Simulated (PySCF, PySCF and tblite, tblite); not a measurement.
# C₁₀H₁₂: conformers and averaged spectra

Which conformers does C₁₀H₁₂ (`C#CC#CCC1CCCC1`) populate, and what do their averaged NMR parameters look like?

Programs: PySCF 2.14.0 with density-fitted response routines of our own, and tblite 0.8.0. All values are computed, except where a source is named. Atoms count from 0 throughout.

## Step 1: The molecule as given

22 atoms, charge 0, multiplicity 1; geometry from: MMFF94s geometry.

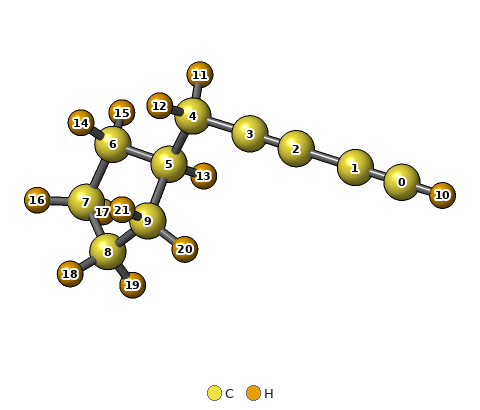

The starting geometry (carbon yellow, hydrogen amber), atoms numbered.

## Step 2: GFN2-xTB relaxation, conformer 1

The job: settings as JSON, then the geometry in Å.

```
{"job": {"xc": "GFN2-xTB", "basis": "xTB", "kind": "relax"}, "charge": 0, "multiplicity": 1}
C      5.466500    -1.207300    -0.897200
C      4.421300    -0.678500    -0.583800
C      3.111500    -0.018000    -0.157300
C      2.068400     0.512900     0.152500
C      0.803800     1.140400     0.564000
C     -0.398500     0.509000    -0.152800
C     -1.704900     1.228000     0.163500
C     -2.773600     0.234600    -0.251700
C     -2.136200    -1.157400    -0.138700
C     -0.701200    -0.922800     0.299400
H      6.370300    -1.668800    -1.183900
H      0.846800     2.206200     0.309600
H      0.680100     1.079200     1.654800
H     -0.229900     0.520000    -1.240400
H     -1.793300     1.435300     1.244400
H     -1.802000     2.179400    -0.349800
H     -3.675800     0.323400     0.367800
H     -3.080200     0.407500    -1.294600
H     -2.673300    -1.784800     0.583400
H     -2.167500    -1.659400    -1.105000
H     -0.020400    -1.647400    -0.147300
H     -0.622500    -1.012300     1.386800
```

The run is started by

```console
$ OMP_NUM_THREADS=1 python ens_run.py task.json out
```

The driver reads the study from task.json and runs its stages one after another.

What it wrote:

```text
step      E/eV     max force
  0    -745.44934    3.660
  1    -745.64114    4.087
  2    -745.79557    2.020
  3    -745.87186    1.261
  4    -745.92813    0.639
  5    -745.94318    0.612
  6    -745.96074    1.335
  7    -745.97221    0.977
  8    -745.98074    0.262
  9    -745.98472    0.159
 10    -745.98731    0.205
 11    -745.98848    0.119
 12    -745.98954    0.093
 13    -745.99034    0.076
 14    -745.99096    0.071
 15    -745.99137    0.055
 16    -745.99171    0.060
 17    -745.99202    0.058
 18    -745.99230    0.050
 19    -745.99257    0.045
 20    -745.99286    0.036
 21    -745.99286    0.036
 22    -745.99297    0.049
 23    -745.99309    0.060
 24    -745.99316    0.021
 25    -745.99318    0.050
 26    -745.99323    0.046
 27    -745.99326    0.020
 28    -745.99332    0.026
 29    -745.99336    0.034
 30    -745.99341    0.026
 31    -745.99344    0.021
 32    -745.99348    0.022
 33    -745.99352    0.030
 34    -745.99357    0.031
 35    -745.99363    0.023
 36    -745.99369    0.018
 37    -745.99373    0.020
 38    -745.99377    0.020
 39    -745.99380    0.021
 40    -745.99384    0.018
 41    -745.99389    0.021
 42    -745.99393    0.027
 43    -745.99397    0.022
 44    -745.99402    0.026
 45    -745.99408    0.038
 46    -745.99416    0.052
 47    -745.99427    0.047
 48    -745.99436    0.023
 49    -745.99443    0.017
 50    -745.99448    0.031
 51    -745.99453    0.032
 52    -745.99458    0.019
 53    -745.99462    0.018
 54    -745.99466    0.021
 55    -745.99472    0.029
 56    -745.99478    0.022
 57    -745.99482    0.014
 58    -745.99485    0.013
 59    -745.99488    0.021
 60    -745.99492    0.021
 61    -745.99496    0.015
 62    -745.99501    0.017
 63    -745.99507    0.027
 64    -745.99514    0.033
 65    -745.99520    0.022
 66    -745.99524    0.014
 67    -745.99528    0.018
 68    -745.99533    0.030
 69    -745.99538    0.029
 70    -745.99542    0.016
 71    -745.99546    0.016
 72    -745.99548    0.016
 73    -745.99551    0.015
 74    -745.99553    0.013
 75    -745.99554    0.013
 76    -745.99556    0.014
 77    -745.99558    0.017
 78    -745.99560    0.011
 79    -745.99561    0.008
 80    -745.99562    0.012
 81    -745.99563    0.016
 82    -745.99564    0.015
 83    -745.99566    0.009
 84    -745.99567    0.007
 85    -745.99568    0.014
 86    -745.99568    0.012
 87    -745.99569    0.019
 88    -745.99570    0.021
 89    -745.99570    0.009
 90    -745.99571    0.009
 91    -745.99571    0.005
 92    -745.99572    0.006
 93    -745.99572    0.009
 94    -745.99573    0.010
 95    -745.99575    0.007
 96    -745.99575    0.005
 97    -745.99576    0.008
 98    -745.99576    0.010
 99    -745.99577    0.008
100    -745.99577    0.003
```

Gain 0.546 eV; displacement 0.11 Å root mean square.

**GFN2-xTB relaxation, conformer 2**

The job: settings as JSON, then the geometry in Å.

```
{"job": {"xc": "GFN2-xTB", "basis": "xTB", "kind": "relax"}, "charge": 0, "multiplicity": 1}
C      4.769700     0.423800     1.039000
C      3.782000     0.150800     0.406400
C      2.661200    -0.153800    -0.299600
C      1.668600    -0.426100    -0.930100
C      0.468200    -0.742100    -1.668100
C     -0.806600    -0.404400    -0.885000
C     -0.905000     1.059900    -0.459900
C     -2.044600     1.049400     0.562700
C     -1.914000    -0.315100     1.289500
C     -0.917300    -1.140900     0.452600
H      5.631800     0.660000     1.586200
H      0.473600    -1.810300    -1.910000
H      0.475500    -0.181300    -2.608800
H     -1.669900    -0.654100    -1.512200
H      0.033900     1.360600     0.016800
H     -1.100900     1.733700    -1.297000
H     -1.986300     1.905800     1.257500
H     -3.015900     1.108800     0.034400
H     -1.543400    -0.190000     2.322900
H     -2.896300    -0.820000     1.348900
H     -1.240000    -2.177000     0.328800
H      0.066400    -1.147400     0.933900
```

What it wrote:

```text
step      E/eV     max force
  0    -745.97927    0.502
  1    -745.99129    0.245
  2    -745.99675    0.176
  3    -745.99783    0.091
  4    -745.99828    0.187
  5    -745.99850    0.173
  6    -745.99884    0.039
  7    -745.99899    0.107
  8    -745.99909    0.094
  9    -745.99920    0.028
 10    -745.99925    0.014
 11    -745.99928    0.020
 12    -745.99930    0.014
 13    -745.99933    0.012
 14    -745.99936    0.015
 15    -745.99941    0.022
 16    -745.99946    0.021
 17    -745.99953    0.020
 18    -745.99959    0.016
 19    -745.99964    0.016
 20    -745.99967    0.014
 21    -745.99971    0.013
 22    -745.99975    0.014
 23    -745.99979    0.014
 24    -745.99983    0.015
 25    -745.99986    0.014
 26    -745.99988    0.012
 27    -745.99990    0.009
 28    -745.99991    0.011
 29    -745.99993    0.011
 30    -745.99995    0.011
 31    -745.99997    0.008
 32    -745.99997    0.006
 33    -745.99998    0.006
 34    -745.99999    0.006
 35    -745.99999    0.006
 36    -746.00000    0.005
 37    -746.00000    0.005
 38    -746.00001    0.006
 39    -746.00001    0.006
 40    -746.00001    0.003
```

Relaxing gained 0.021 eV and moved the atoms by 0.02 Å on average (rms).

## Step 3: GFN2-xTB relaxation, conformer 3

The job: settings as JSON, then the geometry in Å.

```
{"job": {"xc": "GFN2-xTB", "basis": "xTB", "kind": "relax"}, "charge": 0, "multiplicity": 1}
C      5.427200     1.242000     0.962900
C      4.324100     1.012200     0.510700
C      2.940100     0.699700    -0.044700
C      1.839400     0.473000    -0.498300
C      0.502900     0.174500    -1.025100
C     -0.263800    -0.831800    -0.159000
C     -1.580800    -1.252500    -0.802000
C     -2.563100    -0.147000    -0.431400
C     -2.030500     0.485100     0.846000
C     -0.739300    -0.241000     1.178000
H      6.382400     1.453600     1.355400
H      0.616800    -0.241200    -2.039800
H     -0.061700     1.113100    -1.130700
H      0.378700    -1.710000     0.018100
H     -1.513500    -1.398500    -1.877700
H     -1.919800    -2.200000    -0.341600
H     -2.615000     0.600600    -1.231400
H     -3.581600    -0.555000    -0.301700
H     -1.848000     1.558300     0.684500
H     -2.747600     0.409800     1.674300
H     -0.951500    -1.048100     1.881800
H     -0.006100     0.422700     1.652600
```

What it wrote:

```text
step      E/eV     max force
  0    -745.45078    3.529
  1    -745.65378    3.799
  2    -745.77476    2.001
  3    -745.85696    1.257
  4    -745.91037    1.081
  5    -745.92008    1.647
  6    -745.94383    0.353
  7    -745.95819    0.465
  8    -745.96814    0.245
  9    -745.97197    0.148
 10    -745.97466    0.145
 11    -745.97629    0.129
 12    -745.97761    0.105
 13    -745.97872    0.093
 14    -745.97976    0.087
 15    -745.98073    0.104
 16    -745.98168    0.086
 17    -745.98256    0.079
 18    -745.98334    0.073
 19    -745.98411    0.070
 20    -745.98487    0.071
 21    -745.98547    0.048
 22    -745.98579    0.037
 23    -745.98579    0.037
 24    -745.98589    0.025
 25    -745.98594    0.116
 26    -745.98608    0.024
 27    -745.98611    0.033
 28    -745.98620    0.039
 29    -745.98629    0.035
 30    -745.98637    0.031
 31    -745.98647    0.022
 32    -745.98655    0.022
 33    -745.98665    0.022
 34    -745.98676    0.023
 35    -745.98691    0.025
 36    -745.98706    0.030
 37    -745.98723    0.025
 38    -745.98738    0.026
 39    -745.98751    0.025
 40    -745.98762    0.019
 41    -745.98769    0.019
 42    -745.98775    0.020
 43    -745.98782    0.025
 44    -745.98792    0.025
 45    -745.98802    0.019
 46    -745.98810    0.018
 47    -745.98817    0.016
 48    -745.98823    0.021
 49    -745.98831    0.023
 50    -745.98841    0.023
 51    -745.98851    0.025
 52    -745.98861    0.022
 53    -745.98868    0.022
 54    -745.98874    0.021
 55    -745.98879    0.017
 56    -745.98885    0.014
 57    -745.98889    0.017
 58    -745.98894    0.018
 59    -745.98899    0.017
 60    -745.98906    0.019
 61    -745.98914    0.021
 62    -745.98922    0.018
 63    -745.98930    0.019
 64    -745.98938    0.020
 65    -745.98946    0.018
 66    -745.98954    0.022
 67    -745.98960    0.021
 68    -745.98968    0.019
 69    -745.98977    0.022
 70    -745.98986    0.022
 71    -745.98993    0.016
 72    -745.98997    0.013
 73    -745.99002    0.014
 74    -745.99008    0.018
 75    -745.99015    0.017
 76    -745.99021    0.017
 77    -745.99025    0.014
 78    -745.99030    0.015
 79    -745.99035    0.015
 80    -745.99040    0.013
 81    -745.99045    0.014
 82    -745.99049    0.014
 83    -745.99055    0.016
 84    -745.99059    0.012
 85    -745.99062    0.010
 86    -745.99064    0.012
 87    -745.99067    0.012
 88    -745.99070    0.021
 89    -745.99072    0.038
 90    -745.99075    0.016
 91    -745.99076    0.011
 92    -745.99077    0.025
 93    -745.99078    0.031
 94    -745.99079    0.013
 95    -745.99081    0.012
 96    -745.99083    0.015
 97    -745.99084    0.011
 98    -745.99084    0.005
 99    -745.99085    0.007
100    -745.99086    0.012
101    -745.99087    0.014
102    -745.99088    0.010
103    -745.99090    0.008
104    -745.99091    0.009
105    -745.99093    0.015
106    -745.99095    0.018
107    -745.99099    0.016
108    -745.99102    0.012
109    -745.99105    0.013
110    -745.99107    0.012
111    -745.99109    0.011
112    -745.99111    0.007
113    -745.99112    0.005
114    -745.99113    0.005
115    -745.99113    0.006
116    -745.99115    0.008
117    -745.99116    0.008
118    -745.99117    0.010
119    -745.99119    0.009
120    -745.99120    0.011
121    -745.99123    0.014
122    -745.99127    0.019
123    -745.99132    0.019
124    -745.99136    0.015
125    -745.99140    0.015
126    -745.99144    0.013
127    -745.99147    0.012
128    -745.99150    0.009
129    -745.99151    0.007
130    -745.99153    0.009
131    -745.99154    0.010
132    -745.99155    0.007
133    -745.99155    0.006
134    -745.99156    0.005
135    -745.99156    0.004
```

The energy fell by 0.541 eV, and the atoms moved 0.16 Å (root mean square).

## Step 4: Shieldings, conformer 1: PBE0/pcSseg-1

The job: settings as JSON, then the geometry in Å.

```
{"job": {"xc": "PBE0", "basis": "pcSseg-1", "kind": "nmr", "pop": true}, "charge": 0, "multiplicity": 1}
C      5.233296    -1.226795    -0.862270
C      4.220348    -0.666711    -0.529872
C      3.073511    -0.037863    -0.159950
C      2.063505     0.529031     0.178867
C      0.830340     1.182380     0.550191
C     -0.370654     0.542144    -0.151829
C     -1.699242     1.220324     0.181826
C     -2.753543     0.201977    -0.262020
C     -2.074246    -1.178468    -0.155042
C     -0.627199    -0.904394     0.272984
H      6.116757    -1.712177    -1.149118
H      0.892436     2.241761     0.279380
H      0.701644     1.116252     1.635901
H     -0.209378     0.576030    -1.234477
H     -1.762007     1.383232     1.259957
H     -1.818211     2.182145    -0.316195
H     -3.650318     0.262257     0.353276
H     -3.047413     0.396911    -1.293854
H     -2.581394    -1.820891     0.563710
H     -2.094666    -1.685177    -1.119900
H      0.079719    -1.600426    -0.176197
H     -0.533695    -0.982155     1.358259
```

What it wrote:

```text
coarse grid: 18304 points
cycle   1  E = -387.5155065724  dE =  1.462e+00  |g| = 4.674e-01  |ddm| = 4.599e+00
cycle   2  E = -387.5162242692  dE = -7.177e-04  |g| = 4.749e-01  |ddm| = 1.023e+00
cycle   3  E = -387.5722915247  dE = -5.607e-02  |g| = 1.138e-01  |ddm| = 5.295e-01
cycle   4  E = -387.5745166671  dE = -2.225e-03  |g| = 5.858e-02  |ddm| = 1.218e-01
cycle   5  E = -387.5752782484  dE = -7.616e-04  |g| = 1.774e-02  |ddm| = 5.526e-02
cycle   6  E = -387.5753579401  dE = -7.969e-05  |g| = 3.057e-03  |ddm| = 1.787e-02
cycle   7  E = -387.5753595018  dE = -1.562e-06  |g| = 1.793e-03  |ddm| = 3.396e-03
final grid: 176544 points
cycle   8  E = -387.6393271017  dE = -5.622e-05  |g| = 9.428e-03  |ddm| = 1.093e-01
cycle   9  E = -387.6393038282  dE =  2.327e-05  |g| = 1.344e-02  |ddm| = 2.072e-02
cycle  10  E = -387.6393473617  dE = -4.353e-05  |g| = 3.253e-03  |ddm| = 1.243e-02
cycle  11  E = -387.6393502747  dE = -2.913e-06  |g| = 5.310e-04  |ddm| = 3.059e-03
cycle  12  E = -387.6393503430  dE = -6.827e-08  |g| = 1.398e-04  |ddm| = 5.888e-04
cycle  13  E = -387.6393503463  dE = -3.314e-09  |g| = 8.261e-05  |ddm| = 1.658e-04
cycle  14  E = -387.6393503479  dE = -1.531e-09  |g| = 2.502e-05  |ddm| = 7.823e-05
cycle  15  E = -387.6393503480  dE = -1.519e-10  |g| = 4.018e-06  |ddm| = 2.159e-05
converged SCF energy = -387.6393503480

GIAO shielding tensors (ppm)
atom      isotropic    diamagn.    paramagn.     s11        s22        s33       span
  0 C      116.075     263.215    -147.140     39.351     40.038    268.836    229.485
  1 C      112.496     248.756    -136.260     23.046     23.276    291.165    268.119
  2 C      113.064     245.373    -132.309     38.015     39.447    261.730    223.715
  3 C      103.984     259.289    -155.306      1.139      9.337    301.475    300.336
  4 C      159.819     251.989     -92.170    144.150    158.249    177.057     32.907
  5 C      141.220     249.114    -107.894    117.815    142.513    163.332     45.517
  6 C      149.489     247.901     -98.412    122.340    152.625    173.503     51.163
  7 C      159.992     248.309     -88.316    129.527    173.479    176.971     47.445
  8 C      161.147     247.347     -86.201    130.953    174.484    178.003     47.050
  9 C      150.180     247.393     -97.214    125.052    152.983    172.504     47.451
 10 H       30.558      34.364      -3.806     25.042     25.100     41.533     16.491
 11 H       28.994      28.974       0.020     22.782     29.327     34.873     12.092
 12 H       29.807      30.214      -0.406     24.975     29.968     34.479      9.503
 13 H       29.925      33.538      -3.613     26.242     29.288     34.245      8.003
 14 H       30.744      31.292      -0.548     25.813     30.239     36.179     10.366
 15 H       29.970      30.341      -0.371     25.117     28.250     36.543     11.425
 16 H       29.885      28.360       1.526     24.832     27.443     37.381     12.549
 17 H       29.955      29.415       0.540     24.811     27.827     37.227     12.417
 18 H       29.883      29.402       0.480     24.701     27.705     37.242     12.540
 19 H       29.935      30.043      -0.108     24.620     28.107     37.077     12.457
 20 H       29.385      31.664      -2.279     23.835     29.238     35.083     11.248
 21 H       30.723      32.404      -1.681     25.668     30.590     35.910     10.241
```

Run time: 57 s. Hardware: 1 thread of Arm Neoverse V1, shared host; peak memory 1.1 GiB.

This run: HOMO -7.11 eV, LUMO -0.39 eV; dipole 1.49 D.

Orbitals, density, ELF and potential are computed afterwards from the orbital file.

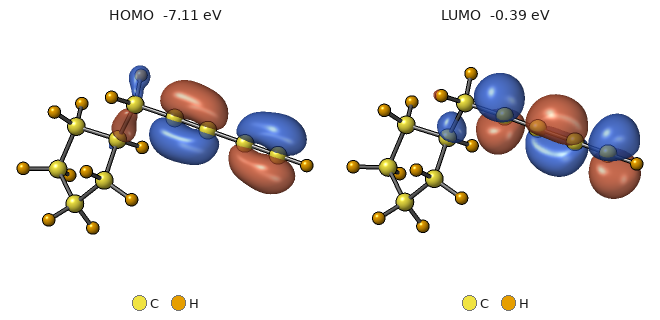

PBE0/pcSseg-1 orbitals near the gap, drawn at the value that encloses 70 % of each; the two colours are the two signs.

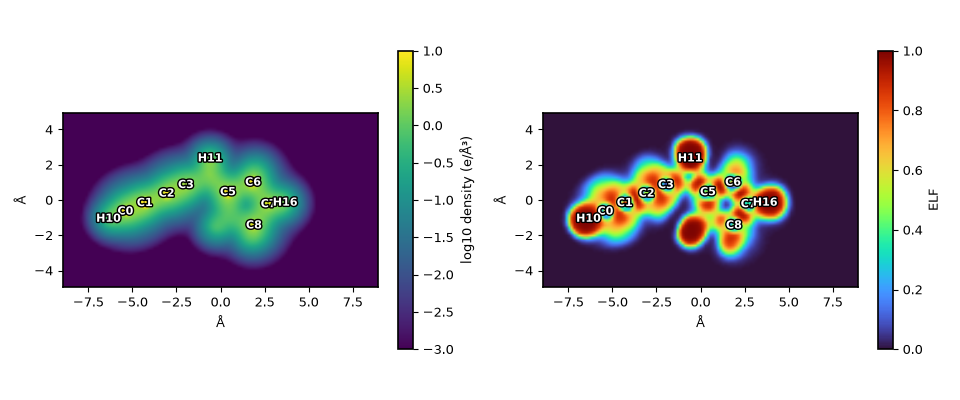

Density (left) and ELF (right) in a plane through or near 11 of the atoms.

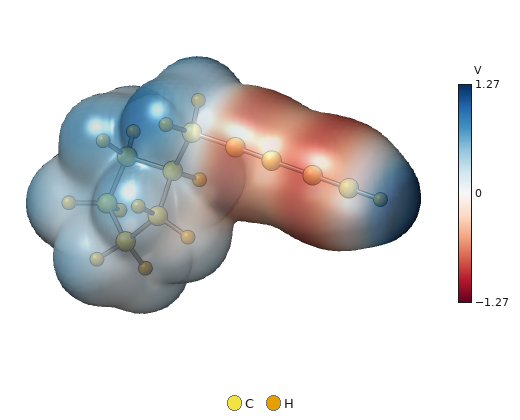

The potential that a unit positive charge feels on the 0.002 e/bohr³ surface, from -0.81 V near C1 to 1.27 V near H10.

## Step 5: Shieldings, conformer 2: PBE0/pcSseg-1

The job: settings as JSON, then the geometry in Å.

```
{"job": {"xc": "PBE0", "basis": "pcSseg-1", "kind": "nmr", "pop": false}, "charge": 0, "multiplicity": 1}
C      4.774875     0.424095     1.044437
C      3.784330     0.152714     0.415626
C      2.662248    -0.150719    -0.288853
C      1.668679    -0.421282    -0.918526
C      0.472354    -0.739156    -1.662575
C     -0.809255    -0.406801    -0.888433
C     -0.919263     1.059126    -0.470424
C     -2.038508     1.046056     0.569533
C     -1.908508    -0.310425     1.286967
C     -0.927114    -1.144949     0.448187
H      5.638671     0.659412     1.589286
H      0.482534    -1.806949    -1.906077
H      0.484125    -0.177274    -2.602597
H     -1.665477    -0.662878    -1.522265
H      0.020760     1.374559    -0.013567
H     -1.137148     1.721848    -1.307694
H     -1.962439     1.883624     1.261339
H     -3.005386     1.114246     0.068262
H     -1.533093    -0.182672     2.301595
H     -2.879238    -0.801392     1.355766
H     -1.265708    -2.173012     0.321481
H      0.053371    -1.167966     0.927357
```

What it wrote:

```text
coarse grid: 18304 points
cycle   1  E = -387.5136863530  dE =  1.465e+00  |g| = 4.697e-01  |ddm| = 4.572e+00
cycle   2  E = -387.5129417394  dE =  7.446e-04  |g| = 4.825e-01  |ddm| = 1.043e+00
cycle   3  E = -387.5714513709  dE = -5.851e-02  |g| = 1.035e-01  |ddm| = 5.557e-01
cycle   4  E = -387.5732067865  dE = -1.755e-03  |g| = 5.600e-02  |ddm| = 1.136e-01
cycle   5  E = -387.5738782470  dE = -6.715e-04  |g| = 1.807e-02  |ddm| = 5.237e-02
cycle   6  E = -387.5739589715  dE = -8.072e-05  |g| = 3.114e-03  |ddm| = 1.765e-02
cycle   7  E = -387.5739609657  dE = -1.994e-06  |g| = 1.429e-03  |ddm| = 3.718e-03
final grid: 176544 points
cycle   8  E = -387.6391191994  dE = -6.288e-05  |g| = 9.177e-03  |ddm| = 1.058e-01
cycle   9  E = -387.6391020575  dE =  1.714e-05  |g| = 1.233e-02  |ddm| = 1.985e-02
cycle  10  E = -387.6391389248  dE = -3.687e-05  |g| = 2.949e-03  |ddm| = 1.162e-02
cycle  11  E = -387.6391413272  dE = -2.402e-06  |g| = 5.980e-04  |ddm| = 3.059e-03
cycle  12  E = -387.6391414176  dE = -9.041e-08  |g| = 1.396e-04  |ddm| = 6.582e-04
cycle  13  E = -387.6391414215  dE = -3.872e-09  |g| = 6.674e-05  |ddm| = 1.644e-04
cycle  14  E = -387.6391414223  dE = -8.471e-10  |g| = 3.048e-05  |ddm| = 6.976e-05
converged SCF energy = -387.6391414223

GIAO shielding tensors (ppm)
atom      isotropic    diamagn.    paramagn.     s11        s22        s33       span
  0 C      116.694     262.440    -145.746     38.556     40.431    271.096    232.540
  1 C      112.570     248.165    -135.595     23.333     23.557    290.819    267.486
  2 C      111.111     245.599    -134.487     29.266     37.947    266.122    236.856
  3 C      105.550     261.687    -156.137      7.646     11.591    297.414    289.768
  4 C      162.565     247.282     -84.717    142.965    168.279    176.451     33.487
  5 C      144.302     250.035    -105.733    123.417    150.365    159.124     35.707
  6 C      151.789     247.068     -95.279    124.224    160.489    170.653     46.429
  7 C      158.782     247.850     -89.068    129.734    170.657    175.955     46.222
  8 C      161.168     247.245     -86.077    129.604    175.774    178.124     48.520
  9 C      154.325     247.438     -93.113    123.834    163.645    175.495     51.661
 10 H       30.591      34.120      -3.529     24.964     25.073     41.735     16.770
 11 H       29.068      28.063       1.005     23.644     27.719     35.841     12.198
 12 H       29.042      28.205       0.837     23.567     27.757     35.803     12.237
 13 H       30.002      32.890      -2.887     26.152     28.069     35.786      9.634
 14 H       29.956      31.135      -1.179     24.732     29.842     35.294     10.562
 15 H       30.209      31.016      -0.807     25.334     28.166     37.128     11.794
 16 H       29.850      29.467       0.383     25.179     27.246     37.126     11.946
 17 H       30.052      29.801       0.251     24.756     27.899     37.500     12.744
 18 H       29.873      29.775       0.098     24.969     27.766     36.885     11.917
 19 H       29.920      29.194       0.726     24.458     27.784     37.518     13.061
 20 H       30.102      30.879      -0.777     25.141     28.169     36.997     11.856
 21 H       29.852      31.152      -1.299     24.478     29.679     35.400     10.922
```

Run time: 43 s. Hardware: 1 thread of Arm Neoverse V1, shared host; peak memory 1.1 GiB.

Key values: HOMO -7.14 eV, LUMO -0.48 eV; dipole 1.28 D.

[end of part 1 of 2]
